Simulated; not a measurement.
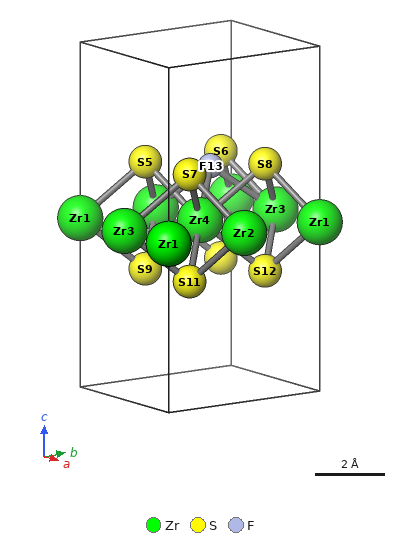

Fig. 1: The input geometry (ball-and-stick view of the cell of the calculation, with the vacuum cut short, seen slightly off an axis; atoms are numbered from 1 in the order of the input). An atom can appear more than once, as a periodic image.

**Geometry relaxation, with input and output: Zr₄S₈F (part 1 of 4)**

The run: geometry relaxation of Zr₄S₈F (slab, 13 atoms in the cell). Method and program: DFT PBE+D3(BJ), scalar-relativistic, plane waves, PAW, PAW set soft_1, spin-polarised.

The input holds or restrains some coordinates. Forces given for the steps count only the free coordinates. Figures and captions count atoms from 1; the log counts them from 0 in places.

The input:
```yaml
crystal:
  lattice:
    - [7.0834465089, 0.0, 0.0]
    - [-3.5417232544, 6.134444623, 0.0]
    - [0.0, 0.0, 18.6514112421]
  atoms:
    - { symbol: Zr, position: [0.0, 0.0, 0.2989428279] }
    - { symbol: Zr, position: [0.0, 0.5, 0.2989428279] }
    - { symbol: Zr, position: [0.5, 0.0, 0.2989428279] }
    - { symbol: Zr, position: [0.5, 0.5, 0.2989428279] }
    - { symbol: S, position: [0.1666666667, 0.3333333333, 0.3834246722] }
    - { symbol: S, position: [0.1666666667, 0.8333333333, 0.3834246722] }
    - { symbol: S, position: [0.6666666667, 0.3333333333, 0.3834246722] }
    - { symbol: S, position: [0.6666666667, 0.8333333333, 0.3834246722] }
    - { symbol: S, position: [0.1666666667, 0.3333333333, 0.2144609836] }
    - { symbol: S, position: [0.1666666667, 0.8333333333, 0.2144609836] }
    - { symbol: S, position: [0.6666666667, 0.3333333333, 0.2144609836] }
    - { symbol: S, position: [0.6666666667, 0.8333333333, 0.2144609836] }
    - { symbol: F, position: [0.3333333333, 0.6666666667, 0.3725649989], spin: 1.0 }
basis:
  ecutwfc: 420
kpoints:
  mp_grid: { grid: [6, 6, 1] }
hamiltonian:
  xc: pbe
  pseudopotentials: { kind: paw, paw: { folder: soft_1 } }
  dispersion: d3bj
scf:
  occupations: { method: gaussian, width: 0.05 }
output:
  forces: true
  eigenvalues: true
  populations: true
  write_density: true
  write_potential: true
  elf: true
  volumetric_format: npy
magnetization:
  spin_polarized: true
relax:
  adjacent_minimum: "off"
  f_tol: 0.025
  max_steps: 16
  constraints:
    - { sites: [0, 1, 2, 3, 4, 5, 6, 7, 8, 9, 10, 11] }
    - { sites: [12], fix: xy }
efield:
  axis: 3
  dipole_correction: true
  ramp_width: 0.04
```

Run on 4 threads of Arm Neoverse N1, 24 GiB of memory available, shared host.

Command:
```bash
dft run input.yaml --threads 4 --pin off --max-ram 12288MiB --backend cpu --events-out ev --progress --plain --runs-dir out
```

Log:
```
Engine: dft, aarch64-unknown-linux-gnu
Pseudopotentials: kind: paw
Pseudopotential: Zr, paw, valence charge 12, recommended cutoff 420 eV (normal), [file]
Pseudopotential: S, paw, valence charge 6, recommended cutoff 420 eV (normal), [file]
Pseudopotential: F, paw, valence charge 7, recommended cutoff 420 eV (normal), [file]
Functional definition: PBE
  parameter kappa = 0.804
  parameter beta = 0.06672455060314922
  exchange = pbe_x(kappa = kappa, mu = beta*pi^2/3)
  correlation = pbe_c(beta = beta)
Crystal: 13 atoms, lattice volume = 810.460 Å³
Basis set: ecut = 420 eV, 15849 PW (Γ), exchange–correlation on 96×96×250 points (8 copies of the dense FFT grid, shifted against one another)
Bands: 65, of which v1, the nominal top of the filled ones, is band 52 counted from 1 (51 counted from 0)
Symmetry: 6 space group operations
k-points: 7 of 36 (time reversal used)
Non-local potential: Zr, projectors of the file, l = 0: 3, l = 1: 2, l = 2: 2, l = 3: 1
Non-local potential: S, projectors of the file, l = 0: 2, l = 1: 2, l = 2: 1
Non-local potential: F, projectors of the file, l = 0: 2, l = 1: 2, l = 2: 1
PAW form: soft (Blöchl's): semilocal exchange-correlation on the pseudo side does not see the compensation charge
PAW one-centre angular grid: Zr, 590 points (default); XC on 64 Gauss nodes
PAW one-centre angular grid: S, 110 points (default); XC on 64 Gauss nodes
PAW one-centre angular grid: F, 110 points (default); XC on 64 Gauss nodes
Initial density: superposition of atomic densities (neutral atoms: chi_scale 0, normalization atom)
Starting moments: Σ|m| = 1 μB on 1 of 13 sites
Initial wavefunctions: pseudopotential atomic-orbital guess
Functional: x = pbe(κ = 0.804, μ = 0.2195149727645171), c = pbe(β = 0.06672455060314922)
SCF iter   1: F=—  HF=-24777.374868 eV  |F-HF|=—  |Δ(HF+E_count)|=         —  Δρ=1.66e-2 (↑1.59e-2 ↓1.66e-2)  dr2=1.09e1  dr2_m=4.02e-1  M=0.989 μB ∫|m|=1.045 μB  β_m=1.00  ethr=3.10e-3  p=0.000 e·Å  D=4.76e-8 V/Å  ΔV_dip=-0.00 eV  dr2_dipole=2.73e-2  V_vac-E_F(+/−)=7.31/7.31 eV  ⟨swp⟩=8.5  Hψ=4772  notcnv=0  defer=27
Mixer restart at iter 1: flushing history
efield: sawtooth ramp at fractional position 0.7789 (placed from the atoms, in the widest stretch of the axis that holds none; the zero of the levels goes with the place), width 0.0400; the density the first Hamiltonian is built on has a dipole p = 0.000 e·Å; the dipole correction subtracts the counter field D = 4.76e-8 V/Å, which shifts the + side's vacuum level by -0.00 eV against the − side's; the planar-averaged density in the ramp window peaks in size at 7.0e-8 e/Å³
preconditioner: auto → Resta (q_TF=auto, 1.935 Å⁻¹)  ε∞=2.8  [insulator: Δε(μ)=0.099 eV  Ē_g=8.168 eV  σ=0.050 eV  W_gap=0.70  n_scr=94 (ndim 8)  ℏωp=10.8 eV  f_vac=0.629  D(μ)=1.54/eV (n_scr^D=2)  ε∞_Penn≈2.8  vacuum switching on, ρ_ref=4.8e-3 e/Å³]
spin=Collinear: Resta preconditioning applied to the charge; magnetization (m = ρ↑ − ρ↓) channel mixes plain (no charge-response kernel on spin).
SCF iter   2: F=—  HF=-24775.404780 eV  |F-HF|=—  |Δ(HF+E_count)|=    1.97e0  Δρ=8.44e-3 (↑8.13e-3 ↓8.44e-3)  dr2=2.86e0  dr2_m=1.27e-2  M=0.983 μB ∫|m|=1.072 μB  β_m=1.00  ethr=3.10e-3  p=0.055 e·Å  D=1.22e-2 V/Å  ΔV_dip=-0.23 eV  dr2_dipole=1.15e-3  V_vac-E_F(+/−)=7.01/7.24 eV  ⟨swp⟩=3.0  Hψ=1627  notcnv=0  defer=126  κ⁻¹=1.0e0(r=1)
density mixer auto → broyden: gapped, with many states about μ (density of states about μ 0.68 of a free-electron gas's, 94 screened modes)
SCF iter   3: F=—  HF=-24775.110074 eV  |F-HF|=—  |Δ(HF+E_count)|=   2.95e-1  Δρ=4.55e-3 (↑4.35e-3 ↓4.55e-3)  dr2=6.39e-1  dr2_m=1.95e-3  M=0.936 μB ∫|m|=1.030 μB  β_m=1.00  ethr=2.78e-3  p=0.037 e·Å  D=8.31e-3 V/Å  ΔV_dip=-0.16 eV  dr2_dipole=5.01e-4  V_vac-E_F(+/−)=6.67/6.83 eV  ⟨swp⟩=3.0  Hψ=1526  notcnv=0  defer=126  κ⁻¹=8.3e-2(r=2)
SCF iter   4: F=—  HF=-24775.207291 eV  |F-HF|=—  |Δ(HF+E_count)|=   9.72e-2  Δρ=2.21e-3 (↑2.02e-3 ↓2.21e-3)  dr2=1.14e-1  dr2_m=1.38e-3  M=0.831 μB ∫|m|=0.903 μB  β_m=1.00  ethr=6.20e-4  p=0.048 e·Å  D=1.08e-2 V/Å  ΔV_dip=-0.20 eV  dr2_dipole=3.11e-3  V_vac-E_F(+/−)=6.34/6.55 eV  ⟨swp⟩=2.0  Hψ=1382  notcnv=0  defer=126  κ⁻¹=2.0e-2(r=3)
SCF iter   5: F=—  HF=-24775.262669 eV  |F-HF|=—  |Δ(HF+E_count)|=         —  Δρ=1.72e-3 (↑1.61e-3 ↓1.72e-3)  dr2=4.31e-2  dr2_m=7.10e-3  M=0.638 μB ∫|m|=0.702 μB  β_m=1.00  ethr=1.10e-4  p=0.031 e·Å  D=6.88e-3 V/Å  ΔV_dip=-0.13 eV  dr2_dipole=3.90e-8  V_vac-E_F(+/−)=6.28/6.41 eV  ⟨swp⟩=2.1  Hψ=1349  notcnv=0  defer=126  κ⁻¹=2.0e-2(r=3)
SCF iter   6: F=—  HF=-24775.272227 eV  |F-HF|=—  |Δ(HF+E_count)|=   9.56e-3  Δρ=9.27e-4 (↑9.27e-4 ↓8.88e-4)  dr2=1.77e-2  dr2_m=1.01e-3  M=0.565 μB ∫|m|=0.608 μB  β_m=1.00  ethr=4.18e-5  p=0.028 e·Å  D=6.15e-3 V/Å  ΔV_dip=-0.11 eV  dr2_dipole=4.39e-5  V_vac-E_F(+/−)=6.24/6.36 eV  ⟨swp⟩=1.6  Hψ=1144  notcnv=0  defer=126  κ⁻¹=1.5e-3(r=4)
SCF iter   7: F=—  HF=-24775.272689 eV  |F-HF|=—  |Δ(HF+E_count)|=   4.63e-4  Δρ=3.24e-4 (↑3.24e-4 ↓2.84e-4)  dr2=1.93e-3  dr2_m=1.64e-4  M=0.443 μB ∫|m|=0.467 μB  β_m=1.00  ethr=1.72e-5  p=0.028 e·Å  D=6.29e-3 V/Å  ΔV_dip=-0.12 eV  dr2_dipole=1.51e-5  V_vac-E_F(+/−)=6.22/6.34 eV  ⟨swp⟩=2.0  Hψ=1438  notcnv=0  defer=126  κ⁻¹=3.2e-4(r=5)
SCF iter   8: F=—  HF=-24775.270576 eV  |F-HF|=—  |Δ(HF+E_count)|=   2.11e-3  Δρ=1.62e-4 (↑1.62e-4 ↓1.36e-4)  dr2=4.05e-4  dr2_m=3.47e-5  M=0.384 μB ∫|m|=0.401 μB  β_m=1.00  ethr=1.87e-6  p=0.029 e·Å  D=6.52e-3 V/Å  ΔV_dip=-0.12 eV  dr2_dipole=1.29e-6  V_vac-E_F(+/−)=6.20/6.32 eV  ⟨swp⟩=2.5  Hψ=1566  notcnv=0  defer=126  κ⁻¹=1.7e-5(r=6)
SCF iter   9: F=—  HF=-24775.270905 eV  |F-HF|=—  |Δ(HF+E_count)|=   3.29e-4  Δρ=3.11e-4 (↑2.70e-4 ↓3.11e-4)  dr2=1.31e-4  dr2_m=5.99e-4  M=0.439 μB ∫|m|=0.454 μB  β_m=1.00  ethr=3.93e-7  p=0.030 e·Å  D=6.67e-3 V/Å  ΔV_dip=-0.12 eV  dr2_dipole=4.80e-6  V_vac-E_F(+/−)=6.18/6.30 eV  ⟨swp⟩=2.1  Hψ=1409  notcnv=0  defer=126  κ⁻¹=4.7e-6(r=7)
SCF iter  10: F=—  HF=-24775.271421 eV  |F-HF|=—  |Δ(HF+E_count)|=   5.16e-4  Δρ=3.83e-4 (↑3.45e-4 ↓3.83e-4)  dr2=1.01e-4  dr2_m=9.63e-4  M=0.486 μB ∫|m|=0.501 μB  β_m=1.00  ethr=1.27e-7  p=0.030 e·Å  D=6.73e-3 V/Å  ΔV_dip=-0.13 eV  dr2_dipole=4.91e-6  V_vac-E_F(+/−)=6.18/6.30 eV  ⟨swp⟩=2.0  Hψ=1411  notcnv=0  defer=126  κ⁻¹=4.3e-7(r=8)
SCF iter  11: F=—  HF=-24775.270509 eV  |F-HF|=—  |Δ(HF+E_count)|=   9.12e-4  Δρ=2.14e-4 (↑1.82e-4 ↓2.14e-4)  dr2=6.69e-5  dr2_m=2.78e-4  M=0.343 μB ∫|m|=0.354 μB  β_m=1.00  ethr=9.85e-8  p=0.030 e·Å  D=6.63e-3 V/Å  ΔV_dip=-0.12 eV  dr2_dipole=4.44e-6  V_vac-E_F(+/−)=6.17/6.29 eV  ⟨swp⟩=3.0  Hψ=2073  notcnv=0  defer=126  κ⁻¹=7.3e-7(r=8)
SCF iter  12: F=—  HF=-24775.270048 eV  |F-HF|=—  |Δ(HF+E_count)|=   4.61e-4  Δρ=2.29e-4 (↑2.18e-4 ↓2.29e-4)  dr2=2.22e-5  dr2_m=3.67e-4  M=0.269 μB ∫|m|=0.277 μB  β_m=1.00  ethr=6.49e-8  p=0.030 e·Å  D=6.73e-3 V/Å  ΔV_dip=-0.13 eV  dr2_dipole=1.23e-6  V_vac-E_F(+/−)=6.16/6.29 eV  ⟨swp⟩=3.0  Hψ=2066  notcnv=0  defer=126  κ⁻¹=1.5e-6(r=8)
SCF iter  13: F=—  HF=-24775.269964 eV  |F-HF|=—  |Δ(HF+E_count)|=   8.39e-5  Δρ=2.11e-4 (↑2.11e-4 ↓1.96e-4)  dr2=2.03e-5  dr2_m=3.06e-4  M=0.002 μB ∫|m|=0.013 μB  β_m=1.00  ethr=2.16e-8  p=0.030 e·Å  D=6.67e-3 V/Å  ΔV_dip=-0.12 eV  dr2_dipole=2.28e-6  V_vac-E_F(+/−)=6.16/6.28 eV  ⟨swp⟩=4.0  Hψ=2594  notcnv=0  defer=126  κ⁻¹=2.4e-3(r=7)
SCF iter  14: F=—  HF=-24775.270143 eV  |F-HF|=—  |Δ(HF+E_count)|=   1.79e-4  Δρ=3.15e-4 (↑3.15e-4 ↓3.01e-4)  dr2=3.41e-5  dr2_m=7.01e-4  M=-0.095 μB ∫|m|=0.097 μB  β_m=1.00  ethr=1.97e-8  p=0.030 e·Å  D=6.69e-3 V/Å  ΔV_dip=-0.12 eV  dr2_dipole=3.17e-6  V_vac-E_F(+/−)=6.16/6.28 eV  ⟨swp⟩=3.0  Hψ=2082  notcnv=0  defer=126  κ⁻¹=2.4e-4(r=7)
SCF iter  15: F=—  HF=-24775.274246 eV  |F-HF|=—  |Δ(HF+E_count)|=   4.10e-3  Δρ=8.46e-4 (↑8.46e-4 ↓8.08e-4)  dr2=3.53e-4  dr2_m=5.04e-3  M=-0.440 μB ∫|m|=0.449 μB  β_m=1.00  ethr=1.97e-8  p=0.030 e·Å  D=6.70e-3 V/Å  ΔV_dip=-0.12 eV  dr2_dipole=2.76e-5  V_vac-E_F(+/−)=6.16/6.28 eV  ⟨swp⟩=4.0  Hψ=2630  notcnv=0  defer=126  κ⁻¹=5.7e-3(r=6)
SCF iter  16: F=—  HF=-24775.272998 eV  |F-HF|=—  |Δ(HF+E_count)|=   1.25e-3  Δρ=1.65e-4 (↑1.39e-4 ↓1.65e-4)  dr2=9.58e-4  dr2_m=2.37e-5  M=-0.613 μB ∫|m|=0.642 μB  β_m=1.00  ethr=1.97e-8  p=0.030 e·Å  D=6.78e-3 V/Å  ΔV_dip=-0.13 eV  dr2_dipole=7.66e-5  V_vac-E_F(+/−)=6.17/6.30 eV  ⟨swp⟩=5.0  Hψ=3085  notcnv=0  defer=126
Mixer restart at iter 16: flushing history
SCF iter  17: F=—  HF=-24775.272920 eV  |F-HF|=—  |Δ(HF+E_count)|=   7.81e-5  Δρ=9.38e-5 (↑8.77e-5 ↓9.38e-5)  dr2=2.09e-4  dr2_m=7.35e-7  M=-0.610 μB ∫|m|=0.641 μB  β_m=1.00  ethr=1.97e-8  p=0.033 e·Å  D=7.42e-3 V/Å  ΔV_dip=-0.14 eV  dr2_dipole=1.55e-7  V_vac-E_F(+/−)=6.16/6.30 eV  ⟨swp⟩=3.3  Hψ=2155  notcnv=0  defer=126  κ⁻¹=1.0e0(r=1)
SCF iter  18: F=—  HF=-24775.272898 eV  |F-HF|=—  |Δ(HF+E_count)|=   2.16e-5  Δρ=6.12e-5 (↑6.12e-5 ↓5.95e-5)  dr2=9.24e-5  dr2_m=4.79e-7  M=-0.607 μB ∫|m|=0.638 μB  β_m=1.00  ethr=1.97e-8  p=0.033 e·Å  D=7.37e-3 V/Å  ΔV_dip=-0.14 eV  dr2_dipole=4.66e-7  V_vac-E_F(+/−)=6.17/6.30 eV  ⟨swp⟩=2.0  Hψ=1591  notcnv=0  defer=126  κ⁻¹=3.3e-2(r=2)
SCF iter  19: F=—  HF=-24775.272904 eV  |F-HF|=—  |Δ(HF+E_count)|=   6.39e-6  Δρ=2.09e-5 (↑2.09e-5 ↓1.87e-5)  dr2=4.52e-6  dr2_m=1.90e-6  M=-0.600 μB ∫|m|=0.631 μB  β_m=1.00  ethr=1.97e-8  p=0.032 e·Å  D=7.19e-3 V/Å  ΔV_dip=-0.13 eV  dr2_dipole=1.39e-7  V_vac-E_F(+/−)=6.17/6.30 eV  ⟨swp⟩=2.0  Hψ=1633  notcnv=0  defer=126  κ⁻¹=9.8e-4(r=3)
SCF iter  20: F=—  HF=-24775.272907 eV  |F-HF|=—  |Δ(HF+E_count)|=   2.91e-6  Δρ=5.87e-6 (↑5.87e-6 ↓5.18e-6)  dr2=7.98e-7  dr2_m=3.10e-8  M=-0.597 μB ∫|m|=0.627 μB  β_m=1.00  ethr=4.39e-9  p=0.032 e·Å  D=7.12e-3 V/Å  ΔV_dip=-0.13 eV  dr2_dipole=8.86e-9  V_vac-E_F(+/−)=6.17/6.30 eV  ⟨swp⟩=3.1  Hψ=1991  notcnv=0  defer=126  κ⁻¹=3.9e-4(r=4)
SCF iter  21: F=—  HF=-24775.272903 eV  |F-HF|=—  |Δ(HF+E_count)|=   4.34e-6  Δρ=9.40e-6 (↑9.02e-6 ↓9.40e-6)  dr2=3.26e-7  dr2_m=5.67e-7  M=-0.598 μB ∫|m|=0.628 μB  β_m=1.00  ethr=7.75e-10  p=0.032 e·Å  D=7.10e-3 V/Å  ΔV_dip=-0.13 eV  dr2_dipole=3.59e-9  V_vac-E_F(+/−)=6.17/6.31 eV  ⟨swp⟩=19.7  Hψ=8954  notcnv=0  κ⁻¹=4.9e-5(r=5)
SCF iter  22: F=—  HF=-24775.272904 eV  |F-HF|=—  |Δ(HF+E_count)|=   1.07e-6  Δρ=2.62e-6 (↑2.35e-6 ↓2.62e-6)  dr2=9.45e-8  dr2_m=2.70e-8  M=-0.599 μB ∫|m|=0.629 μB  β_m=1.00  ethr=3.17e-10  p=0.032 e·Å  D=7.10e-3 V/Å  ΔV_dip=-0.13 eV  dr2_dipole=4.89e-10  V_vac-E_F(+/−)=6.17/6.31 eV  ⟨swp⟩=11.4  Hψ=6968  notcnv=0  κ⁻¹=2.2e-5(r=6)
SCF iter  23: F=—  HF=-24775.272904 eV  |F-HF|=—  |Δ(HF+E_count)|=   1.07e-7  Δρ=3.00e-6 (↑3.00e-6 ↓2.90e-6)  dr2=7.10e-9  dr2_m=6.32e-8  M=-0.600 μB ∫|m|=0.630 μB  β_m=1.00  ethr=9.18e-11  p=0.032 e·Å  D=7.09e-3 V/Å  ΔV_dip=-0.13 eV  dr2_dipole=1.11e-11  V_vac-E_F(+/−)=6.17/6.31 eV  ⟨swp⟩=11.9  Hψ=7069  notcnv=0  κ⁻¹=3.6e-6(r=7)
SCF iter  24: F=—  HF=-24775.272904 eV  |F-HF|=—  |Δ(HF+E_count)|=   8.10e-8  Δρ=2.18e-6 (↑2.18e-6 ↓2.11e-6)  dr2=3.80e-9  dr2_m=3.34e-8  M=-0.600 μB ∫|m|=0.630 μB  β_m=1.00  ethr=6.89e-12  p=0.032 e·Å  D=7.08e-3 V/Å  ΔV_dip=-0.13 eV  dr2_dipole=1.00e-10  V_vac-E_F(+/−)=6.17/6.31 eV  ⟨swp⟩=9.0  Hψ=5639  notcnv=0  κ⁻¹=5.4e-7(r=8)
SCF iter  25: F=-24775.272904 eV  HF=-24775.272904 eV  |F-HF|=1.71e-10  |Δ(HF+E_count)|=   7.53e-8  Δρ=3.12e-7 (↑2.49e-7 ↓3.12e-7)  dr2=1.02e-9  dr2_m=3.70e-10  M=-0.600 μB ∫|m|=0.630 μB  ethr=3.69e-12  p=0.032 e·Å  D=7.08e-3 V/Å  ΔV_dip=-0.13 eV  dr2_dipole=1.94e-14  V_vac-E_F(+/−)=6.17/6.31 eV  ⟨swp⟩=10.0  Hψ=6012  notcnv=0
at 3 of the mixer's solves, the last at iteration 15, it left a direction of its history that read negative out of its fit and stepped the other way along it
SCF 1 converged in 25 iterations: F = -24775.272904 eV  dr2 = 1.02e-9
  greatest PAW one-centre occupation: 0.997 electrons in one spin orbital (limit 2), on the Zr atom at site 0 (counted from 0), in its partial waves of l = 0
relax step   1: F+E_penalty+E_count = -24775.27290418 eV  Δ(F+E_penalty+E_count) = +0.000e0 eV  max|allowed force component| = 1.586e0 eV/Å  Δτ_max = 0.0000 Å  (25 SCF iters, dr2 threshold 1.56e-5 eV, accepted)
Initial density: handed on by an earlier stage of this run
Starting moments: Σ|m| = 1 μB on 1 of 13 sites; this step starts from the density that it was given
Initial wavefunctions: those handed on with the density
iter 1 solved again at ethr=5.82e-5 eV; its pass at ethr=3.10e-3 eV (dr2=6.00e-2 eV) is discarded
```

The PBE+D3(BJ) relaxation behind this (13 atoms in its input) took 7.5 min of wall time on 4 threads of Arm Neoverse N1. The machine was shared with other jobs. The program was a development build.
